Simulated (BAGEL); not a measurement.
# GeH2Cl2 (dichlorogermane): a chain of runs

Wanted: a series of 15 runs (PBE0/def2-SVP, RI-MP2/def2-SVP) of Cl2GeH2. 

The calculation is run with BAGEL 1.2.2.

1 further run of the same task is left out (set aside as unsound or not needed).

## 1. The structure to begin with

GeH2Cl2: 5 atoms, total charge 0, spin state singlet. As SMILES, `[Cl][GeH2][Cl]`. One bond was lengthened or shortened from a relaxed shape.

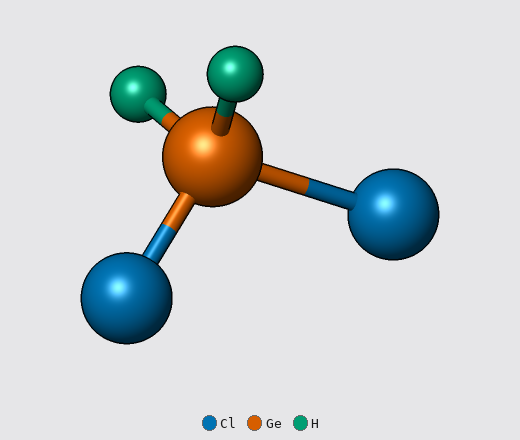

Viewed from a chosen angle; chlorine blue, germanium orange, hydrogen teal.

## 2. The energy at PBE0/def2-SVP (density fitting with svp-jkfit) (run 1)

File input.json:

```json
{ "bagel" : [

{
  "title" : "molecule",
  "basis" : "svp",
  "df_basis" : "svp-jkfit",
  "angstrom" : true,
  "geometry" : [
    { "atom" : "Cl", "xyz" : [   -1.501640,   -0.121997,    0.807144 ] },
    { "atom" : "Ge", "xyz" : [    0.027400,    0.080300,   -0.156400 ] },
    { "atom" : "Cl", "xyz" : [    1.579400,   -1.030200,    0.811000 ] },
    { "atom" : "H", "xyz" : [   -0.198900,   -0.525000,   -1.541400 ] },
    { "atom" : "H", "xyz" : [    0.413600,    1.558900,   -0.131900 ] }
  ]
},
{
  "title" : "ks",
  "xc_func" : "pbe0"
},
{
  "title" : "print",
  "file" : "orbitals.molden",
  "orbitals" : true
}

]}
```

Launch:

```
$ BAGEL_NUM_THREADS=1 BAGEL input.json > input.out
```

Standard output:

```text
* using 1 threads per process

  ===============================================================
  ===============================================================

  *** Geometry ***

  { "atom" : "Cl", "xyz" : [     -2.837688,     -0.230541,      1.525281 ] },
  { "atom" : "Ge", "xyz" : [      0.051778,      0.151745,     -0.295553 ] },
  { "atom" : "Cl", "xyz" : [      2.984633,     -1.946796,      1.532568 ] },
  { "atom" : "H", "xyz" : [     -0.375867,     -0.992106,     -2.912824 ] },
  { "atom" : "H", "xyz" : [      0.781591,      2.945894,     -0.249255 ] },

  Number of auxiliary basis functions:      558

  Since a DF basis is specified, we compute 2- and 3-index integrals:
    o Being stored without compression. Storage requirement is 0.027 GB

  Number of basis functions:       78
  Number of electrons      :       68

    * METHOD: MOLECULE                             0.16

  *** Kohn-Sham DFT ***

    * Removing 8532 points whose weight is below 1.00e-10
    * Grid points: 65998

  === Nuclear Repulsion ===
   375.4533102149

       - DIIS with orbital gradients will be used.

  === KS iteration (pbe0 / svp) ===
      0      -2919.84725712          0.14645885           0.21
      1      -2690.64085877          0.18283289           0.20
      2      -2752.50207060          0.12371492           0.19
      3      -2945.67191085          0.11560340           0.20
      4      -2987.12040879          0.07668475           0.19
      5      -2994.64177082          0.08314028           0.19
      6      -2992.72250392          0.13916502           0.18
      7      -2993.49692049          0.12365064           0.20
      8      -2980.93644692          0.09886708           0.19
      9      -2996.33541196          0.04084558           0.19
     10      -2997.14818021          0.02228909           0.19
     11      -2997.49866978          0.00446632           0.18
     12      -2997.50681715          0.00148706           0.18
     13      -2997.50788413          0.00038728           0.18
     14      -2997.50797884          0.00008259           0.18
     15      -2997.50798228          0.00000960           0.18
     16      -2997.50798233          0.00000180           0.18
     17      -2997.50798233          0.00000034           0.18
     18      -2997.50798233          0.00000017           0.18
     19      -2997.50798233          0.00000006           0.18
     20      -2997.50798233          0.00000002           0.18
     21      -2997.50798233          0.00000001           0.18
    * SCF iteration converged.

    * Permanent dipole moment:
           (    0.438210,    -0.377371,     0.367562) a.u.

    * METHOD: KS                                   4.27

    * METHOD: PRINT                                0.01

  ===============================================================
```

Run time: 4.8 s. Hardware: 1 thread of AMD EPYC 9R45 (Zen 5), shared host; peak memory 0.31 GiB.

## 3. Bond 2-1 at 2.140 A: the energy at RI-MP2/def2-SVP (density fitting with svp-jkfit) (run 2)

File job.json:

```json
{ "bagel" : [

{
  "title" : "molecule",
  "basis" : "svp",
  "df_basis" : "svp-jkfit",
  "angstrom" : "true",
  "geometry" : [
    { "atom" : "Cl", "xyz" : [      -1.771530,      -0.157704,       0.977219 ] },
    { "atom" : "Ge", "xyz" : [       0.027400,       0.080300,      -0.156400 ] },
    { "atom" : "Cl", "xyz" : [       1.579400,      -1.030200,       0.811000 ] },
    { "atom" : "H", "xyz" : [      -0.198900,      -0.525000,      -1.541400 ] },
    { "atom" : "H", "xyz" : [       0.413600,       1.558900,      -0.131900 ] }
  ]
},

{
  "title" : "hf"
},

{
  "title" : "mp2",
  "ncore" : 19
}

]}
```

Launch:

```
$ BAGEL_NUM_THREADS=1 BAGEL job.json > job.out
```

Standard output:

```text
* using 1 threads per process

  ===============================================================
  ===============================================================

  *** Geometry ***

  { "atom" : "Cl", "xyz" : [     -3.347707,     -0.298017,      1.846676 ] },
  { "atom" : "Ge", "xyz" : [      0.051778,      0.151745,     -0.295553 ] },
  { "atom" : "Cl", "xyz" : [      2.984633,     -1.946796,      1.532568 ] },
  { "atom" : "H", "xyz" : [     -0.375867,     -0.992106,     -2.912824 ] },
  { "atom" : "H", "xyz" : [      0.781591,      2.945894,     -0.249255 ] },

  Number of auxiliary basis functions:      558

  Since a DF basis is specified, we compute 2- and 3-index integrals:
    o Being stored without compression. Storage requirement is 0.027 GB

  Number of basis functions:       78
  Number of electrons      :       68

    * METHOD: MOLECULE                             0.15

  *** RHF ***

  === Nuclear Repulsion ===
   347.5975426456

      * DIIS with orbital gradients will be used.

  === RHF iteration (svp) ===
      0      -2995.01122459          0.00800652           0.06
      1      -2995.05283105          0.00379189           0.05
      2      -2995.06106834          0.00083274           0.05
      3      -2995.06151221          0.00026026           0.05
      4      -2995.06155331          0.00004127           0.05
      5      -2995.06155568          0.00001230           0.05
      6      -2995.06155594          0.00000300           0.05
      7      -2995.06155595          0.00000060           0.05
      8      -2995.06155595          0.00000012           0.05
      9      -2995.06155595          0.00000003           0.05
     10      -2995.06155595          0.00000001           0.05
     11      -2995.06155595          0.00000000           0.05
    * SCF iteration converged.

    * Permanent dipole moment:
           (   -0.085754,    -0.468107,     0.729411) a.u.

    * METHOD: HF                                   0.78

  *** RHF ***

  === Nuclear Repulsion ===
   347.5975426456

      * DIIS with orbital gradients will be used.

  === RHF iteration (svp) ===
      0      -2995.06155595          0.00000000           0.05
    * SCF iteration converged.

    * Permanent dipole moment:
           (   -0.085754,    -0.468107,     0.729411) a.u.

  === DF-MP2 calculation ===

    * freezing 19 orbitals
    * 3-index integral transformation done
    * assembly done

      MP2 correlation energy:   -0.4919319885      0.02

      MP2 total energy:       -2995.5534879386

    * METHOD: MP2                                  0.13

  ===============================================================
```

Run time: 1.2 s. Hardware: 1 thread of AMD EPYC 9R45 (Zen 5), shared host; peak memory 0.14 GiB.

Run 3 isn't shown in full; the table further down has it.

## 4. Bond 2-1 at 2.460 A: the energy at RI-MP2/def2-SVP (density fitting with svp-jkfit) (run 4)

File job.json:

```json
{ "bagel": [

{
  "title": "molecule",
  "basis": "svp",
  "df_basis": "svp-jkfit",
  "angstrom": "true",
  "geometry": [
    { "atom": "Cl", "xyz": [      -2.041336,      -0.193400,       1.147241 ] },
    { "atom": "Ge", "xyz": [       0.027400,       0.080300,      -0.156400 ] },
    { "atom": "Cl", "xyz": [       1.579400,      -1.030200,       0.811000 ] },
    { "atom": "H", "xyz": [      -0.198900,      -0.525000,      -1.541400 ] },
    { "atom": "H", "xyz": [       0.413600,       1.558900,      -0.131900 ] }
  ]
},

{
  "title": "hf"
},

{
  "title": "mp2",
  "ncore": 19
}

]}
```

Launch:

```
$ BAGEL_NUM_THREADS=1 BAGEL job.json > job.out
```

Standard output:

```text
* using 1 threads per process

  ===============================================================
  ===============================================================

  *** Geometry ***

  { "atom" : "Cl", "xyz" : [     -3.857566,     -0.365473,      2.167971 ] },
  { "atom" : "Ge", "xyz" : [      0.051778,      0.151745,     -0.295553 ] },
  { "atom" : "Cl", "xyz" : [      2.984633,     -1.946796,      1.532568 ] },
  { "atom" : "H", "xyz" : [     -0.375867,     -0.992106,     -2.912824 ] },
  { "atom" : "H", "xyz" : [      0.781591,      2.945894,     -0.249255 ] },

  Number of auxiliary basis functions:      558

  Since a DF basis is specified, we compute 2- and 3-index integrals:
    o Being stored without compression. Storage requirement is 0.027 GB

  Number of basis functions:       78
  Number of electrons      :       68

    * METHOD: MOLECULE                             0.16

  *** RHF ***

  === Nuclear Repulsion ===
   326.3986277926

      * DIIS with orbital gradients will be used.

  === RHF iteration (svp) ===
      0      -2994.97177490          0.00907553           0.06
      1      -2995.02713776          0.00447997           0.05
      2      -2995.04002426          0.00090672           0.05
      3      -2995.04060744          0.00029841           0.06
      4      -2995.04067387          0.00005814           0.06
      5      -2995.04067977          0.00001770           0.06
      6      -2995.04068043          0.00000418           0.06
      7      -2995.04068046          0.00000087           0.06
      8      -2995.04068046          0.00000020           0.06
      9      -2995.04068046          0.00000007           0.05
     10      -2995.04068046          0.00000003           0.05
     11      -2995.04068046          0.00000001           0.06
    * SCF iteration converged.

    * Permanent dipole moment:
           (   -0.636399,    -0.513590,     1.035933) a.u.

    * METHOD: HF                                   0.80

  *** RHF ***

  === Nuclear Repulsion ===
   326.3986277926

      * DIIS with orbital gradients will be used.

  === RHF iteration (svp) ===
      0      -2995.04068046          0.00000000           0.06
    * SCF iteration converged.

    * Permanent dipole moment:
           (   -0.636399,    -0.513590,     1.035932) a.u.

  === DF-MP2 calculation ===

    * freezing 19 orbitals
    * 3-index integral transformation done
    * assembly done

      MP2 correlation energy:   -0.4908312411      0.02

      MP2 total energy:       -2995.5315116974

    * METHOD: MP2                                  0.14

  ===============================================================
```

Wall time 1.3 s (1 thread of AMD EPYC 9R45 (Zen 5), shared host); peak memory 0.14 GiB.

Runs 5 to 14 aren't shown in full; the table further down has their settings and results.

## 5. Bond 2-1 at 5.991 A: a single-point energy at PBE0/def2-SVP (density fitting with svp-jkfit) (run 15)

File calc.json:

```json
{ "bagel" : [

{
  "title" : "molecule",
  "basis" : "svp",
  "df_basis" : "svp-jkfit",
  "angstrom" : true,
  "geometry" : [
    { "atom" : "Cl", "xyz" : [      -5.009537,      -0.586102,       3.017691 ] },
    { "atom" : "Ge", "xyz" : [       0.027400,       0.080300,      -0.156400 ] },
    { "atom" : "Cl", "xyz" : [       1.579400,      -1.030200,       0.811000 ] },
    { "atom" : "H", "xyz" : [      -0.198900,      -0.525000,      -1.541400 ] },
    { "atom" : "H", "xyz" : [       0.413600,       1.558900,      -0.131900 ] }
  ]
},

{
  "title" : "ks",
  "xc_func" : "pbe0"
},

{
  "title" : "print",
  "file" : "orbitals.molden",
  "orbitals" : true
}

]}
```

Launch:

```
$ BAGEL_NUM_THREADS=1 BAGEL calc.json > calc.out
```

Standard output:

```text
* using 1 threads per process

  ===============================================================
  ===============================================================

  *** Geometry ***

  { "atom" : "Cl", "xyz" : [     -9.466653,     -1.107572,      5.702610 ] },
  { "atom" : "Ge", "xyz" : [      0.051778,      0.151745,     -0.295553 ] },
  { "atom" : "Cl", "xyz" : [      2.984633,     -1.946796,      1.532568 ] },
  { "atom" : "H", "xyz" : [     -0.375867,     -0.992106,     -2.912824 ] },
  { "atom" : "H", "xyz" : [      0.781591,      2.945894,     -0.249255 ] },

  Number of auxiliary basis functions:      558

  Since a DF basis is specified, we compute 2- and 3-index integrals:
    o Being stored without compression. Storage requirement is 0.027 GB

  Number of basis functions:       78
  Number of electrons      :       68

    * METHOD: MOLECULE                             0.15

  *** Kohn-Sham DFT ***

    * Removing 6073 points whose weight is below 1.00e-10
    * Grid points: 68457

  === Nuclear Repulsion ===
   235.6547285932

       - DIIS with orbital gradients will be used.

  === KS iteration (pbe0 / svp) ===
      0      -2908.65798148          0.13817855           0.22
      1      -2628.26659145          0.15569251           0.21
      2      -2707.80350028          0.11662721           0.20
      3      -2932.59752259          0.09355387           0.20
      4      -2950.87624011          0.17173801           0.20
      5      -2976.13197022          0.07954357           0.20
      6      -2995.44841102          0.04617496           0.20
      7      -2800.25805668          0.15065699           0.20
      8      -2817.05392144          0.33670794           0.20
      9      -2977.75295649          0.05847060           0.20
     10      -2997.16394816          0.01568419           0.20
     11      -2996.82112920          0.01255196           0.20
     12      -2996.85658202          0.00877361           0.20
     13      -2997.18082627          0.00883556           0.20
     14      -2997.24339057          0.00475768           0.20
     15      -2996.86062703          0.00880034           0.20
[... 76 lines of this table left out ...]
     92      -2997.20617337          0.01121249           0.19
     93      -2997.25075240          0.00995237           0.19
     94      -2997.36125488          0.00266123           0.20
     95      -2997.36851134          0.00075263           0.20
     96      -2997.36593528          0.00160967           0.20
     97      -2997.36856660          0.00072664           0.20
     98      -2997.36920792          0.00017060           0.19
     99      -2997.36925471          0.00017033           0.20
    * Max iteration reached in SCF.

    * Permanent dipole moment:
           (   -2.913289,    -0.668470,     2.254355) a.u.

    * METHOD: KS                                  20.02

    * METHOD: PRINT                                0.01

  ===============================================================
```

It took 20 s on 1 thread of AMD EPYC 9R45 (Zen 5), shared host; peak memory 0.32 GiB.

The run stopped without converging.

## 6. All runs side by side

| run | level | frozen core orbitals | partner | energy (Eh) | wall time |
| --- | --- | --- | --- | --- | --- |
| 1 | PBE0/def2-SVP (density fitting with svp-jkfit) | – | bond 2-1 at 1.819 A | -2997.507982 | 4.8 s |
| 2 | RI-MP2/def2-SVP (density fitting with svp-jkfit) | 19 | bond 2-1 at 2.140 A | -2995.553488 | 1.2 s |
| 3 | PBE0/def2-SVP (density fitting with svp-jkfit) | – | bond 2-1 at 2.140 A | -2997.566623 | 4.5 s |
| 4 | RI-MP2/def2-SVP (density fitting with svp-jkfit) | 19 | bond 2-1 at 2.460 A | -2995.531512 | 1.3 s |
| 5 | PBE0/def2-SVP (density fitting with svp-jkfit) | – | bond 2-1 at 2.460 A | -2997.546883 | 5.1 s |
| 6 | RI-MP2/def2-SVP (density fitting with svp-jkfit) | 19 | bond 2-1 at 2.888 A | -2995.479553 | 1.4 s |
| 7 | PBE0/def2-SVP (density fitting with svp-jkfit) | – | bond 2-1 at 2.888 A | -2997.499189 | 4.8 s |
| 8 | RI-MP2/def2-SVP (density fitting with svp-jkfit) | 19 | bond 2-1 at 3.423 A | -2995.423751 | 1.5 s |
| 9 | PBE0/def2-SVP (density fitting with svp-jkfit) | – | bond 2-1 at 3.423 A | -2997.448639 | 5.4 s |
| 10 | RI-MP2/def2-SVP (density fitting with svp-jkfit) | 19 | bond 2-1 at 4.065 A | -2995.380501 | 1.5 s |
| 11 | PBE0/def2-SVP (density fitting with svp-jkfit) | – | bond 2-1 at 4.065 A | -2997.409278 | 9.6 s |
| 12 | RI-MP2/def2-SVP (density fitting with svp-jkfit) | 19 | bond 2-1 at 4.921 A | -2995.358617 | 2.4 s |
| 13 | PBE0/def2-SVP (density fitting with svp-jkfit) | – | bond 2-1 at 4.921 A | -2997.382899 | 16 s |
| 14 | RI-MP2/def2-SVP (density fitting with svp-jkfit) | 19 | bond 2-1 at 5.991 A | -2995.365759 | 2.8 s |
| 15 | PBE0/def2-SVP (density fitting with svp-jkfit) | – | bond 2-1 at 5.991 A | not converged | 20 s |

## 7. Results

```
                                                                 quantity           value
                                bond 2-1 at 5.991 A, run 14: total energy  -2995.36576 Eh
bond 2-1 at 5.991 A, run 14: correlation energy (19 core orbitals frozen)      -560.7 mEh
```

What this shows: In runs 10, 11, 12, 13, 14 a closed-shell determinant meets a far-stretched bond, which it describes badly. All runs together took 83 s, the longest 20 s. 1 of the 15 runs did not end normally.
